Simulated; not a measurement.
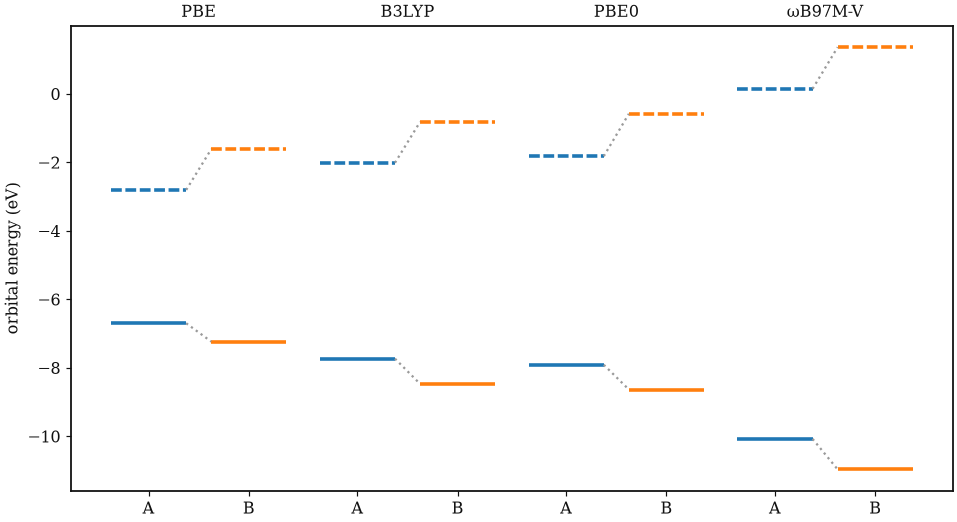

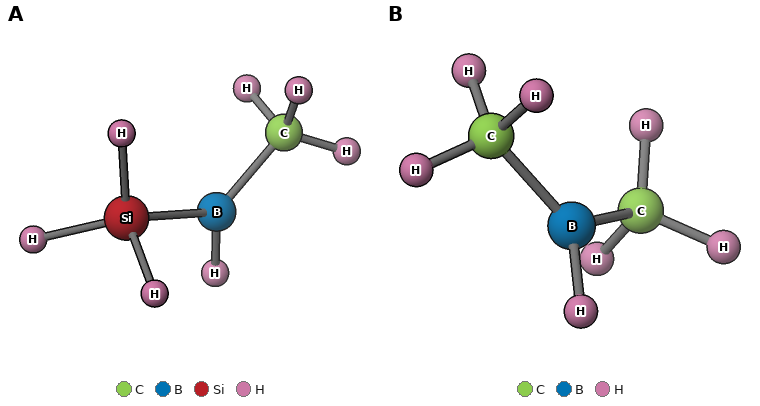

One change: A, CH₇BSi (SMILES CB[SiH3]), becomes B, C₂H₇B (SMILES CBC). SiH₃ on B is replaced by CH₃. HOMO (solid) and LUMO (dashed) computed in def2-TZVPP at PBE0-D4/def2-TZVP geometries, both minima by their frequencies, gas phase. Empty levels above zero depend strongly on the basis.

What does the change do to HOMO and LUMO?

Answer. PBE: the HOMO falls by 0.54 eV, the LUMO rises by 1.19 eV, and the separation goes from 3.89 to 5.62 eV. B3LYP: the HOMO falls by 0.74 eV, the LUMO rises by 1.19 eV, and the separation goes from 5.72 to 7.65 eV. PBE0: the HOMO falls by 0.72 eV, the LUMO rises by 1.24 eV, and the separation goes from 6.09 to 8.05 eV. ωB97M-V: the HOMO falls by 0.89 eV, the LUMO rises by 1.22 eV, and the separation goes from 10.22 to 12.33 eV.

Do the functionals agree on the effect?

Answer. They agree on the direction for both levels; the HOMO shift lies between −0.89 and −0.54 eV and the LUMO shift between 1.19 and 1.24 eV, while the separations themselves differ by up to 6.7 eV between functionals.
